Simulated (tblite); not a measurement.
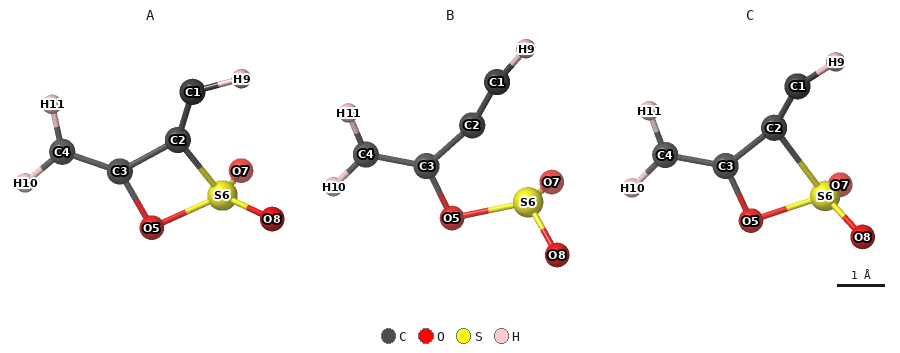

3 geometries from one relaxation of C₄H₃O₃S (multiplicity 2), in shuffled order. A ball-and-stick model, seen at a tilt.

Computed with tblite 0.8.0, GFN2-xTB geometry optimisation, gas phase. 

Question: Order the frames from highest to lowest energy.

Answer: A, C, B. They are steps 0, 12, 68, at +29.2 kcal/mol, +3.07 kcal/mol relative to the last. The energy falls by 29.2 kcal/mol in 68 geometry steps. The atom that moves furthest after the best rigid fit is O8 (0.88 Å). Largest moves by element: O 0.88 Å, H 0.75 Å, C 0.35 Å, S 0.19 Å. Some distances before and after: C2–S6 1.767 → 2.253 Å, C1–C2 1.305 → 1.214 Å, C2–C3 1.495 → 1.435 Å, C3–O5 1.416 → 1.362 Å. Bond angles that change, for instance: C2–C1–H9 121.5° → 169.8°, C1–C2–C3 137.3° → 162.7°, C2–C3–O5 92.0° → 112.5°. The run took 0.26 s on 1 thread of AMD EPYC 9R45 96-Core Processor, on a shared host.
